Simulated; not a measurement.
A series of calculations on Si₂H₈

## 1. Relaxation

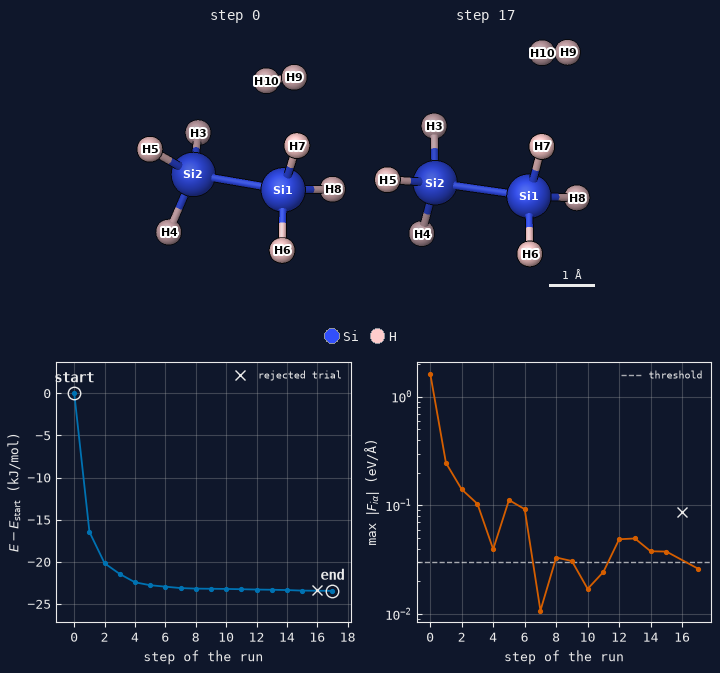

First and last geometry of a relaxation of Si2H8, with the history of the run. Style: ball-and-stick. Shown at a tilt.

The run was meant to prepare an end point of a later path (reaction) calculation, from a guessed geometry; whether the relaxed structure still is that end point isn't judged here.

Theory: RKS PBE0/def2-SVP.

Input
```yaml
crystal:
  periodic: [false, false, false]
  atoms:
    - { symbol: Si, position_ang: [0.187314, -0.042701, 0.161281] }
    - { symbol: Si, position_ang: [0.167928, -0.030453, 2.418654] }
    - { symbol: H, position_ang: [-1.078708, -0.653219, 2.957455] }
    - { symbol: H, position_ang: [1.327344, -0.817573, 2.950874] }
    - { symbol: H, position_ang: [0.271476, 1.368228, 2.94673] }
    - { symbol: H, position_ang: [1.616968, -0.064778, -0.282757] }
    - { symbol: H, position_ang: [-0.448066, 1.171268, -0.431257] }
    - { symbol: H, position_ang: [-0.481439, -1.260342, -0.389774] }
    - { symbol: H, position_ang: [-2.419051, 0.22402, 0.658758] }
    - { symbol: H, position_ang: [-2.276565, 0.10555, 1.353436] }
basis:
  gaussian: { orbitals: def2-SVP }
hamiltonian:
  xc: pbe0
relax:
  f_tol: 0.03
  max_steps: 50
output:
  orbitals: {}
```

Launched with:
```bash
dft run input.yaml --threads 1 --pin off --max-ram 2048MiB --backend cpu --events-out ev --progress --plain --runs-dir out
```

What do the curves and the structures tell?

Answer. It converged. H10 moves most after the best rigid fit: 0.97 Å. Largest moves by element: H 0.97 Å, Si 0.27 Å. Near-neighbour distances that change, for instance: Si1–Si2 2.257 → 2.347 Å, H9–H10 0.719 → 0.761 Å. Among the angles between lasting bonds that change: Si2–Si1–H7 112.9° → 110.5°. Among other motions, groups turn about Si1–Si2 by about 25°. The energy falls by 23.4 kJ/mol in 16 accepted moves (17 points after the start). Largest force component: 1.6 eV/Å at the start, 0.026 eV/Å at the end. The line search rejected the trial step at point 16 of the run, counted from 0. The forces were under the threshold at step 7 (counted from 0), but the run went on from there. Cost: 37 s on 1 thread of Arm Neoverse V1 (shared host), peak memory 0.16 GiB.

```
step  E − E(0), kJ/mol  largest force component, eV/Å      note
   0              0.00                         1.6301          
   1            -16.44                         0.2456          
   2            -20.17                         0.1404          
   3            -21.44                         0.1032          
   4            -22.42                         0.0395          
   5            -22.77                         0.1120          
   6            -22.94                         0.0923          
   7            -23.10                         0.0108          
   8            -23.17                         0.0332          
   9            -23.19                         0.0308          
  10            -23.21                         0.0171          
  11            -23.24                         0.0244          
  12            -23.28                         0.0488          
  13            -23.30                         0.0496          
  14            -23.34                         0.0378          
  15            -23.40                         0.0376          
  16            -23.34                         0.0879  rejected
  17            -23.44                         0.0262
```

## 2. Relaxation

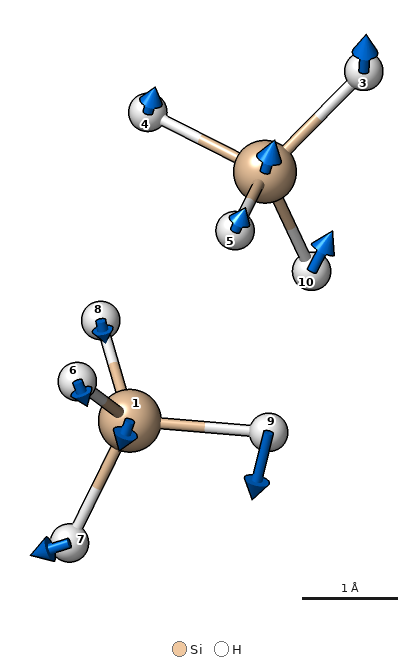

A relaxation of Si2H8. The starting structure is drawn; blue arrows show the displacements, at their true length. The two geometries are superimposed by the best rigid fit.

The picture is a ball-and-stick view, seen from a free direction.

The run was meant to prepare an end point of a later path (reaction) calculation, from a guessed geometry; whether the relaxed structure still is that end point isn't judged here.

These are results of an electronic-structure code, RKS PBE0/def2-SVP, not measurements. Settings: no spin polarisation; force threshold 0.03 eV/Å; at most 50 steps.

Which element moves most?

Answer. Hydrogen: up to 0.81 Å, against 0.41 Å for silicon.

What happened in the run?

Answer. The largest move after the best rigid fit is that of an H atom, 0.81 Å. Largest moves by element: H 0.81 Å, Si 0.41 Å. Among the contacts that change: Si–Si 3.432 → 4.224 Å, H–Si 1.471 → 1.493 Å. Among the angles between lasting bonds that change: H–Si–H 112.0° → 109.5°. After 7 geometry steps the energy has fallen by 0.230 eV. The largest force component goes from 0.61 to 0.015 eV/Å.

## 3. Path

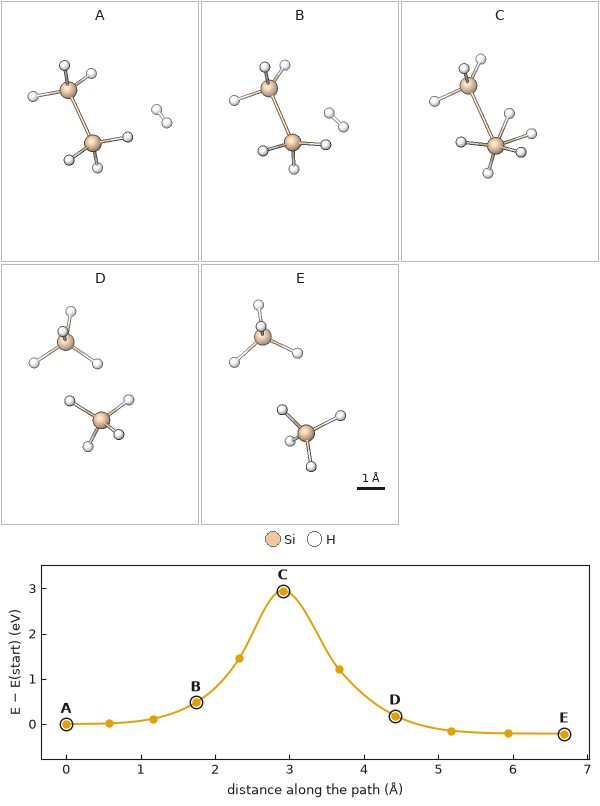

NEB run on Si₂H₈, made up at the start of Si$_{2}$H$_{6}$ and H₂. Images are numbered from 0 (start) to 10 (end). Frames A to E are images 0, 3, 5, 7, 10. A ball-and-stick model, seen from a free direction.

Level of theory: RKS PBE0/def2-SVP. Run with 9 movable images; climbing image; force threshold 0.05 eV/Å; iteration limit 60; starting path through a guess of the saddle point.

Describe the mechanism and the energy profile.

Breaking: H–H (0.76 → 3.19 Å), Si–Si (2.35 → 4.22 Å). Forming: 2 H–Si (3.56–3.84 → 1.49 Å). The highest point, image 5, lies 2.95 eV above the start and 3.17 eV above the end; the end is at −0.21 eV relative to the start. The band is converged. At the top, the vibrational analysis gives one imaginary mode (1639i cm⁻¹), as a transition state must have.

Limits of the set-up: the start holds two separate molecules, 2.9 Å apart at their closest, whose relative position is a soft coordinate and is computed without a dispersion correction.
